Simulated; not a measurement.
# I(V) of Pb(100) / 6.0 Å vacuum / Pb(100)

Aim: the current through Pb(100) / 6.0 Å vacuum / Pb(100) against voltage, with the density solved under bias.

Program: an electronic-structure code. Level of theory: plane-wave DFT, PBE, PAW files; density and current solved under bias between two reservoirs (Landauer), atoms on ideal sites; PAW set soft_1, in the first sound run; inputs show where later runs differ. Results are calculated unless marked as measured.

### Step 1. Starting point

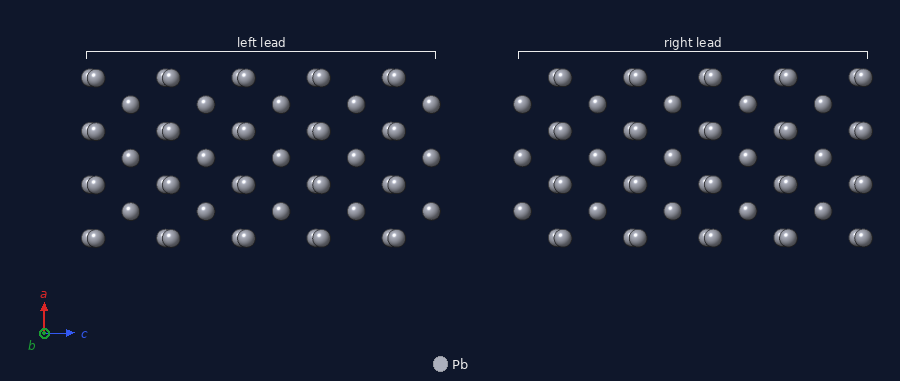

The cell as given, from the side, with the c axis across the page (lead light grey). 3×1×1 cells are drawn. Some periodic images of atoms are drawn too.

The cell holds 20 atoms: 20 Pb. Cell: a = 3.501 Å, b = 3.501 Å, c = 64.557 Å, α = 90.0°, β = 90.0°, γ = 90.0°. It derives from Pb. Regions: left lead, 10 atoms (10 Pb); right lead, 10 atoms (10 Pb). Vacuum lies along c.

### Step 2. The bias sweep

The density is solved on a 6×6 mesh with one point along the slab's normal, since vacuum closes the cell; the transmission takes a finer 12×12 mesh, because tunnelling weighs small parts of the zone. The current is taken at 300 K, and the energy step of 0.036 eV resolves that Fermi function; the density is filled with the wider smearing of 0.1 eV, which the coarser mesh needs. The outer part of each lead acts as a reservoir.

Contents of input.yaml:

```yaml
crystal:
  lattice:
    - [3.5007442523, 0.0, 0.0]
    - [0.0, 3.5007442523, 0.0]
    - [0.0, 0.0, 64.5572]
  atoms:
    - { symbol: Pb, position: [0.0, 0.0, 0.1084309728] }
    - { symbol: Pb, position: [0.5, 0.5, 0.1467752629] }
    - { symbol: Pb, position: [0.0, 0.0, 0.1851195529] }
    - { symbol: Pb, position: [0.5, 0.5, 0.2234638429] }
    - { symbol: Pb, position: [0.0, 0.0, 0.2618081329] }
    - { symbol: Pb, position: [0.5, 0.5, 0.300152423] }
    - { symbol: Pb, position: [0.0, 0.0, 0.338496713] }
    - { symbol: Pb, position: [0.5, 0.5, 0.376841003] }
    - { symbol: Pb, position: [0.0, 0.0, 0.415185293] }
    - { symbol: Pb, position: [0.5, 0.5, 0.4535295831] }
    - { symbol: Pb, position: [0.5, 0.5, 0.5464704169] }
    - { symbol: Pb, position: [0.0, 0.0, 0.584814707] }
    - { symbol: Pb, position: [0.5, 0.5, 0.623158997] }
    - { symbol: Pb, position: [0.0, 0.0, 0.661503287] }
    - { symbol: Pb, position: [0.5, 0.5, 0.699847577] }
    - { symbol: Pb, position: [0.0, 0.0, 0.7381918671] }
    - { symbol: Pb, position: [0.5, 0.5, 0.7765361571] }
    - { symbol: Pb, position: [0.0, 0.0, 0.8148804471] }
    - { symbol: Pb, position: [0.5, 0.5, 0.8532247371] }
    - { symbol: Pb, position: [0.0, 0.0, 0.8915690272] }
kpoints:
  mp_grid: { grid: [6, 6, 1] }
hamiltonian:
  xc: pbe
  pseudopotentials: { kind: paw, paw: { folder: soft_1 } }
scf:
  occupations: { method: fermi_dirac, width: 0.1 }
  max_iter: 80
output:
  current_voltage:
    leads: [[4, 6], [14, 16]]
    bias: [0.3, 0.6, 1.0, 1.5, 2.0]
    kmesh: [12, 12]
    de: 0.036
    electrode_ends: [9, 10]
  write_potential: true
  write_density: true
  volumetric_format: npy
  elf: true
```

Command:

```sh
> dft run input.yaml --threads 4 --pin off --max-ram 15360MiB --backend cpu --events-out ev --progress --plain --runs-dir out
```

Numbers of over 12 decimals in the logs are rounded to 6 here.

The log of the run:

```text
Engine: dft, aarch64-unknown-linux-gnu
Pseudopotentials: kind: paw
Pseudopotential: Pb, paw, valence charge 14, recommended cutoff 420 eV (normal), soft_1/Pb.paw
Functional definition: PBE
  parameter kappa = 0.804
  parameter beta = 0.066725
  exchange = pbe_x(kappa = kappa, mu = beta*pi^2/3)
  correlation = pbe_c(beta = beta)
Crystal: 20 atoms, lattice volume = 791.162 Å³
Basis set: ecut = 420 eV, 15371 PW (Γ)
Bands: 168, of which v1, the nominal top of the filled ones, is band 140 counted from 1 (139 counted from 0)
Symmetry: 16 space group operations
Space group: P4/mmm (ITA 123), of the structure as read, at distance tolerance 9.2e-5 Å
k-points: 10 of 36
Non-local potential: Pb, projectors of the file, l = 0: 2, l = 1: 2, l = 2: 2, l = 3: 1
PAW form: soft (Blöchl's): semilocal exchange-correlation on the pseudo side does not see the compensation charge
PAW one-centre angular grid: Pb, 590 points (default); XC on 64 Gauss nodes
Initial density: superposition of atomic densities (neutral atoms: chi_scale 0, normalization atom)
Initial wavefunctions: pseudopotential atomic-orbital guess
Functional: x = pbe(κ = 0.804, μ = 0.219515), c = pbe(β = 0.066725)
iter 1 solved again at ethr=2.65e-3 eV; its pass at ethr=3.10e-3 eV (dr2=7.41e0 eV) is discarded
SCF iter   1: F=—  HF=-238175.541988 eV  |F-HF|=—  |Δ(HF+E_count)|=         —  Δρ=7.64e-3  dr2=7.61e0  ethr=2.65e-3  ⟨swp⟩=1.4  Hψ=8591  notcnv=0
preconditioner: auto → LDOS  [metal: Δε(μ)=0.049 eV  Ē_g=15.768 eV  σ=0.100 eV  W_gap=0.12  n_scr=162 (ndim 8)  ℏωp=22.1 eV  f_vac=0.202  D(μ)=12.78/eV (n_scr^D=34)  β→1.0]
SCF iter   2: F=—  HF=-238175.152524 eV  |F-HF|=—  |Δ(HF+E_count)|=   3.89e-1  Δρ=4.67e-3  dr2=9.06e-1  ethr=2.65e-3  ⟨swp⟩=2.7  Hψ=2813  notcnv=0  defer=16
SCF iter   3: F=—  HF=-238175.130937 eV  |F-HF|=—  |Δ(HF+E_count)|=   2.16e-2  Δρ=1.21e-3  dr2=3.98e-2  ethr=3.24e-4  ⟨swp⟩=2.9  Hψ=3168  notcnv=0  defer=47
SCF iter   4: F=—  HF=-238175.130211 eV  |F-HF|=—  |Δ(HF+E_count)|=   7.27e-4  Δρ=5.50e-4  dr2=6.81e-3  ethr=1.42e-5  ⟨swp⟩=2.4  Hψ=3065  notcnv=0  defer=47
SCF iter   5: F=—  HF=-238175.129543 eV  |F-HF|=—  |Δ(HF+E_count)|=   6.68e-4  Δρ=1.41e-4  dr2=1.73e-4  ethr=2.43e-6  ⟨swp⟩=2.0  Hψ=2786  notcnv=0  defer=47
SCF iter   6: F=—  HF=-238175.129542 eV  |F-HF|=—  |Δ(HF+E_count)|=   1.07e-6  Δρ=2.51e-5  dr2=1.13e-5  ethr=6.18e-8  ⟨swp⟩=2.0  Hψ=3071  notcnv=0  defer=47
SCF iter   7: F=—  HF=-238175.129971 eV  |F-HF|=—  |Δ(HF+E_count)|=   4.29e-4  Δρ=6.49e-6  dr2=5.22e-7  ethr=4.02e-9  ⟨swp⟩=3.1  Hψ=3434  notcnv=0  defer=51
SCF iter   8: F=-238175.129971 eV  HF=-238175.129971 eV  |F-HF|=5.68e-8  |Δ(HF+E_count)|=   1.51e-7  Δρ=1.86e-6  dr2=8.75e-8  ethr=3.57e-11  ⟨swp⟩=8.6  Hψ=6933  notcnv=0
SCF 1 converged in 8 iterations: F = -238175.129971 eV  dr2 = 8.75e-8
  greatest PAW one-centre occupation: 0.978 electrons in one spin orbital (limit 2), on the Pb atom at site 10 (counted from 0), in its partial waves of l = 2
bias +0 V, iteration  1: dr2 7.35e-3 eV, mean Fermi level 7.7806 eV
bias +0 V, iteration  2: dr2 3.42e-4 eV, mean Fermi level 7.7825 eV
bias +0 V, iteration  3: dr2 1.66e-4 eV, mean Fermi level 7.7823 eV
bias +0 V, iteration  4: dr2 4.88e-6 eV, mean Fermi level 7.7825 eV
bias +0 V, iteration  5: dr2 3.49e-7 eV, mean Fermi level 7.7825 eV
bias +0 V, iteration  6: dr2 2.76e-8 eV, mean Fermi level 7.7825 eV
bias +0.3 V, iteration  1: dr2 6.14e1 eV, mean Fermi level 7.7746 eV
bias +0.3 V, iteration  2: dr2 4.18e0 eV, mean Fermi level 7.7811 eV
bias +0.3 V, iteration  3: dr2 6.72e-3 eV, mean Fermi level 7.7829 eV
bias +0.3 V, iteration  4: dr2 8.28e-5 eV, mean Fermi level 7.7827 eV
bias +0.3 V, iteration  5: dr2 7.51e-6 eV, mean Fermi level 7.7827 eV
bias +0.3 V, iteration  6: dr2 2.40e-6 eV, mean Fermi level 7.7827 eV
bias +0.3 V, iteration  7: dr2 2.85e-7 eV, mean Fermi level 7.7827 eV
bias +0.3 V, iteration  8: dr2 1.66e-8 eV, mean Fermi level 7.7827 eV
bias +0.6 V, iteration  1: dr2 2.18e-4 eV, mean Fermi level 7.7829 eV
bias +0.6 V, iteration  2: dr2 6.34e-6 eV, mean Fermi level 7.7823 eV
bias +0.6 V, iteration  3: dr2 1.42e-6 eV, mean Fermi level 7.7820 eV
bias +0.6 V, iteration  4: dr2 1.89e-7 eV, mean Fermi level 7.7818 eV
bias +0.6 V, iteration  5: dr2 1.20e-8 eV, mean Fermi level 7.7818 eV
bias +1 V, iteration  1: dr2 2.18e-4 eV, mean Fermi level 7.7811 eV
bias +1 V, iteration  2: dr2 5.38e-6 eV, mean Fermi level 7.7809 eV
bias +1 V, iteration  3: dr2 2.18e-6 eV, mean Fermi level 7.7806 eV
bias +1 V, iteration  4: dr2 5.10e-7 eV, mean Fermi level 7.7805 eV
bias +1 V, iteration  5: dr2 2.95e-8 eV, mean Fermi level 7.7804 eV
bias +1.5 V, iteration  1: dr2 2.31e-4 eV, mean Fermi level 7.7793 eV
bias +1.5 V, iteration  2: dr2 3.79e-5 eV, mean Fermi level 7.7803 eV
bias +1.5 V, iteration  3: dr2 2.44e-5 eV, mean Fermi level 7.7805 eV
bias +1.5 V, iteration  4: dr2 5.53e-6 eV, mean Fermi level 7.7806 eV
bias +1.5 V, iteration  5: dr2 3.19e-7 eV, mean Fermi level 7.7807 eV
bias +1.5 V, iteration  6: dr2 1.29e-8 eV, mean Fermi level 7.7807 eV
bias +2 V, iteration  1: dr2 2.11e-4 eV, mean Fermi level 7.7803 eV
bias +2 V, iteration  2: dr2 1.06e-5 eV, mean Fermi level 7.7797 eV
bias +2 V, iteration  3: dr2 4.39e-6 eV, mean Fermi level 7.7794 eV
bias +2 V, iteration  4: dr2 5.58e-7 eV, mean Fermi level 7.7793 eV
bias +2 V, iteration  5: dr2 7.67e-8 eV, mean Fermi level 7.7793 eV
transmission: 100 of 980 steps passed
transmission: 197 of 980 steps passed
[...]
transmission: 1064 of 1064 steps passed
WARN: The output density's exchange-correlation potential varies sharply where the density is thin. Do not read a vacuum level from v_tot or v_xc, or from such a field of the output density. On a cell that repeats whose density bears no net charge and no dipole along the vacuum's axis use v_es (v_loc + v_h of the components); under efield.dipole_correction with no amplitude use v_es + v_field, which holds any externa [...]
SCF converged after 8 iterations
Free energy (F): -238175.129971 eV
Harris-Foulkes:  -238175.129971 eV  (|F-HF|=5.68e-8)
Internal energy: -238174.664963 eV  (E = F + TS)
E sigma→0 (E₀):  -238174.897467 eV
Entropy (-TS):   -0.465008 eV (-23.250 meV/atom)
Fermi energy:    7.779904 eV
--- Per-component energies (eV) ---
  E_band       = -1646.665840
  E_kinetic    = 5863.329121
  E_local      = -177834.047890  (includes V_loc(G=0)·N_el)
  E_nonlocal   = 6102.375877
  E_hartree    = 86185.025698
  E_xc         = -4115.746873
  E_vxc        = -2759.007431  (∫ρ·V_xc dr)
  E_paw        = -207860.839044  (= ΣΔE_a)
  E_vpaw       = -5389.253762  (= ΣTr[D̂ρ^β])
  E_aug_tail   = -0.000136  (compensation charges beyond the density's cutoff)
  E_ewald      = 53485.238283
  E_smearing   = -0.465008  (= −TS)
  E_closure    = -0.000000  (closes the sum)
  Σ components = -238175.129971   (vs F -238175.129971, Δ=0.00e0)
--- Band table (eV; the first three rows and the last of 10) ---
  k-point 0: bands = [... 136 lower, 10.0077, 10.0077, 10.0079, 10.0079, 10.3721, 10.3721, 10.3726, 10.3726, ... 24 higher]
  k-point 1: bands = [... 136 lower, 8.6139, 8.6676, 9.0792, 9.1325, 9.4224, 9.5050, 10.0465, 10.1150, ... 24 higher]
  k-point 2: bands = [... 136 lower, 7.0837, 7.0927, 7.3375, 7.3855, 7.9886, 8.0095, 8.4020, 8.4552, ... 24 higher]
  k-point 9: bands = [... 136 lower, 6.0948, 6.0948, 6.0969, 6.0969, 6.7610, 6.7610, 6.7641, 6.7641, ... 24 higher]
--- Current–voltage curve ---
  leads      : [4, 6] from 7.00 to 29.28 and [14, 16] from 35.28 to 57.56 Å, reservoirs outside 21.18 and 43.38
  electrodes : end at 29.28 and 35.28 Å
  density    : 219 bands, filled at a thermal energy of 1.000e-1 eV; current at 300 K
  bias (V)   current (A)   every other point   every other energy   edges, levels   drop (V)   electrons moved   misfit (meV)   iterations
        +0      0.0000e0            0.0000e0             0.0000e0        0.0000e0     +0.000            0.00e0           54.1   6
      +0.3     7.5278e-7           6.5882e-7            7.5207e-7      6.6527e-10     +0.296           6.70e-3           57.3   8
      +0.6     1.4684e-6           1.3395e-6            1.4671e-6      3.4031e-10     +0.592           1.35e-2           60.8   5
        +1     2.3642e-6           2.3437e-6            2.3634e-6       2.3704e-9     +0.986           2.24e-2           64.9   5
      +1.5     3.5868e-6           3.5324e-6            3.5931e-6       1.9501e-9     +1.480           3.37e-2           68.7   6
        +2     4.9729e-6           4.7807e-6            4.9694e-6       2.2357e-8     +1.973           4.49e-2           72.9   5
  At 0 V the conductance is 2.5612e-6 S, 2.0899e13 S/m².
```

The job ended after 23 min (4 threads of Arm Neoverse V1, shared host; peak memory 5 GiB; 82 min of CPU time).

Reading the cycles: dr2 is the Hartree energy of the density residual (eV), the measure of convergence; HF is the Harris–Foulkes estimate of the energy, which meets the free energy F at convergence.

This step gave:

| Item | Value |
| --- | --- |
| free energy | -238175.1300 eV |
| energy at zero smearing | -238174.8975 eV |
| Fermi energy | 7.780 eV |
| conductance at 0 V | 2.09e13 S/m² |
| conductance at 0 V per cell | 0.03306 G₀ |
| current at 0.3 V | 7.53e-7 A |
| voltage drop at 0.3 V | 0.2959 V |
| current at 0.6 V | 1.47e-6 A |
| voltage drop at 0.6 V | 0.5917 V |
| current at 1 V | 2.36e-6 A |
| voltage drop at 1 V | 0.9864 V |
| current at 1.5 V | 3.59e-6 A |
| voltage drop at 1.5 V | 1.480 V |
| current at 2 V | 4.97e-6 A |
| voltage drop at 2 V | 1.973 V |
| cell area | 12.26 Å² |

Cell area 12.255 Å². Current through one cell, I against bias:

```tsv
bias (V)	current through one cell, I (μA)
0.000	0
0.300	0.753
0.600	1.47
1.000	2.36
1.500	3.59
2.000	4.97
```

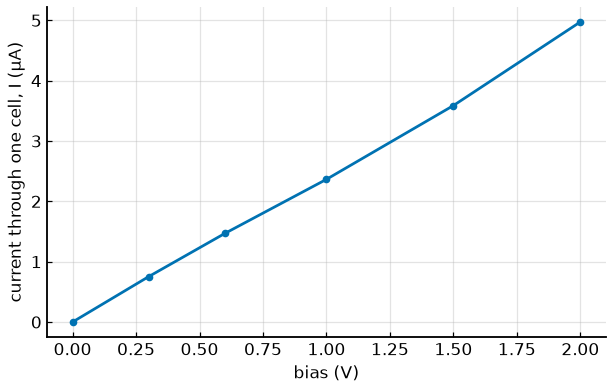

Current through one cell, I, plotted against bias.

Curves for up to five of the biases; the window between the two Fermi levels is ±V/2. The transmission per spin, zone mean by energy, zero at the mean Fermi level; read off at these points:

```tsv
energy (eV)	0 V	0.3 V	0.6 V	1.5 V	2 V
-1.250	-	-	-	-	0.0112
-1.000	-	-	-	0.0179	0.0177
-0.750	-	-	-	0.0196	0.0194
-0.500	-	-	0.0238	0.0198	0.0215
-0.250	0.0309	0.0279	0.0289	0.0241	0.0230
0.000	0.0323	0.0318	0.0317	0.0299	0.0286
0.108	0.0391	0.0341	0.0326	0.0325	0.0310
0.250	0.0396	0.0394	0.0357	0.0366	0.0323
0.396	-	0.0461	0.0585	0.0403	0.0406
0.500	-	-	0.0444	0.0406	0.0418
0.750	-	-	-	0.0481	0.0501
1.000	-	-	-	0.0603	0.0549
1.250	-	-	-	-	0.0715
```

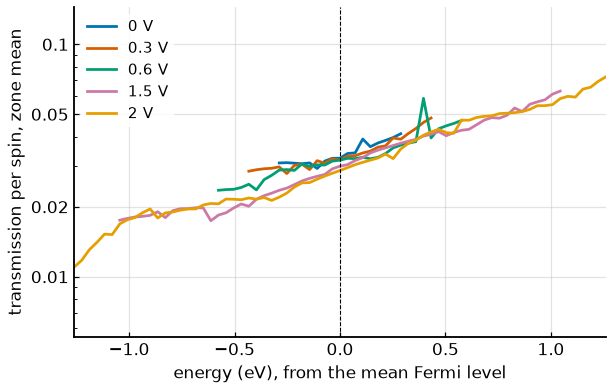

Transmission per spin, zone mean against energy.

Open channels of the leads at 0 V, zone mean against energy, zero at the Fermi level:

```tsv
energy (eV)	channels left	channels right
-0.288	1.49	1.49
-0.252	1.49	1.49
-0.216	1.49	1.49
-0.180	1.49	1.49
-0.144	1.52	1.52
-0.108	1.60	1.60
-0.072	1.58	1.58
-0.036	1.58	1.58
0.000	1.58	1.58
0.036	1.58	1.58
0.072	1.52	1.52
0.108	1.52	1.52
0.144	1.52	1.52
0.180	1.53	1.53
0.216	1.56	1.56
0.252	1.56	1.56
0.288	1.56	1.56
```

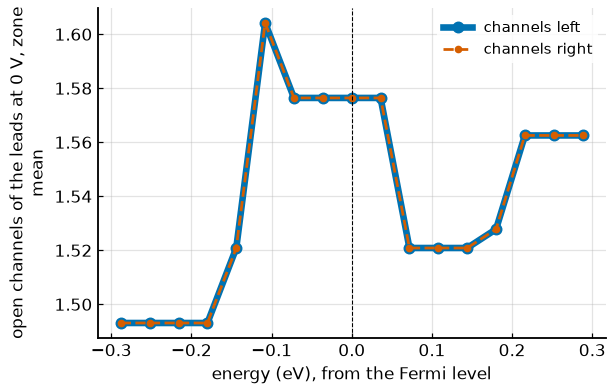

Open channels of the leads at 0 V, zone mean, plotted against energy.

Table of Hartree potential energy less that at 0 V, planar mean by z:

```tsv
z (Å)	0.3 V (eV)	0.6 V (eV)	1 V (eV)	1.5 V (eV)	2 V (eV)
0	-0.00226	0.0019	0.0054	-0.00263	-0.00137
10	0.149	0.297	0.495	0.743	0.990
20	0.149	0.296	0.493	0.740	0.986
30	0.148	0.297	0.495	0.745	0.993
40	-0.148	-0.297	-0.496	-0.742	-0.991
50	-0.150	-0.300	-0.501	-0.751	-1.00
60	-0.129	-0.253	-0.417	-0.634	-0.844
```

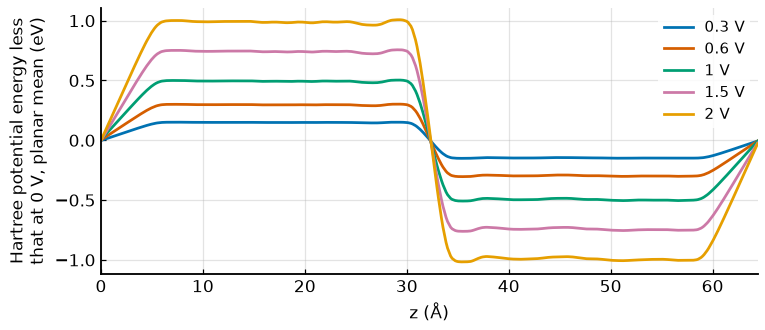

Hartree potential energy less that at 0 V, planar mean, plotted against z.

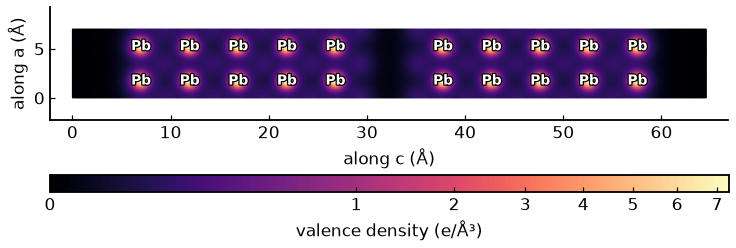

Valence density in the ca plane at fractional y = 0.000, with atoms of Pb within 0.2 Å of it. It is the smooth field of the valence electrons, not physical close to the nuclei. The map starts off the cell's origin, so that atoms lie inside it. The colour scale is stretched toward low values.

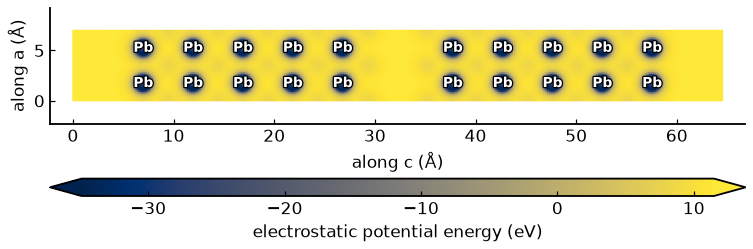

Electrostatic potential energy in the ca plane at fractional y = 0.000, with atoms of Pb within 0.2 Å of it. With pseudopotentials it is smooth inside the atoms' cores, unlike the true potential. The map starts off the cell's origin, so that atoms lie inside it.

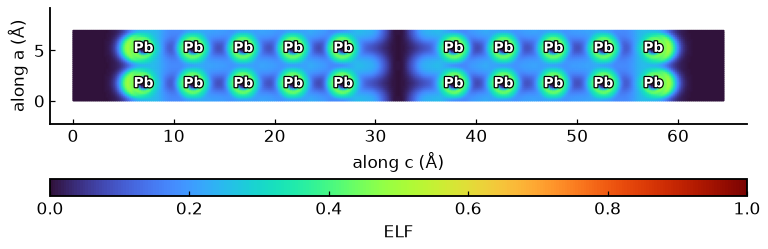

ELF in the ca plane at fractional y = 0.000, with atoms of Pb within 0.2 Å of it. It is the smooth field of the valence electrons, not physical close to the nuclei. The map starts off the cell's origin, so that atoms lie inside it.

The biased cycles converged, and the potential of a lead differs from one period to the next by at most 73 meV, more than the few hundredths of an eV wanted.

By hand: at 2 V the transmission averages 0.0320 per spin between −V/2 and V/2, so I ≈ G0 T V = 7.748×10⁻⁵ S × 0.0320 × 2 V = 5.0e-6 A, against 5.0e-6 A from the program's sum.

### Step 3. Slope of the curve

This step: plane-wave DFT, PBE, PAW files; density and current solved under bias between two reservoirs (Landauer), differences of the sweep; PAW set soft_1.

Table of dI/dV by differences by bias:

```tsv
bias (V)	dI/dV by differences (G0 a cell)
0.150	0.0324
0.450	0.0308
0.800	0.0289
1.250	0.0316
1.750	0.0358
```

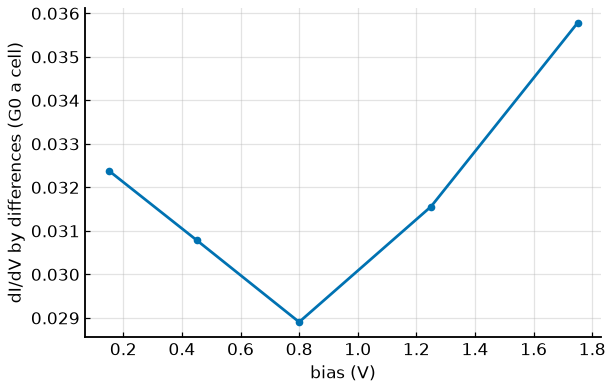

dI/dV by differences against bias.

[end of part 1 of 2]

[Logs are printed without paths, hosts, clocks, repeated set-up lines and the standing remarks that a program may print on its own settings, such as how far it seeks lower states.]

[Hosts, paths, dates, database ids (printed as entryN), source tags and the programs' standing remarks are cut or masked in the printed files.]
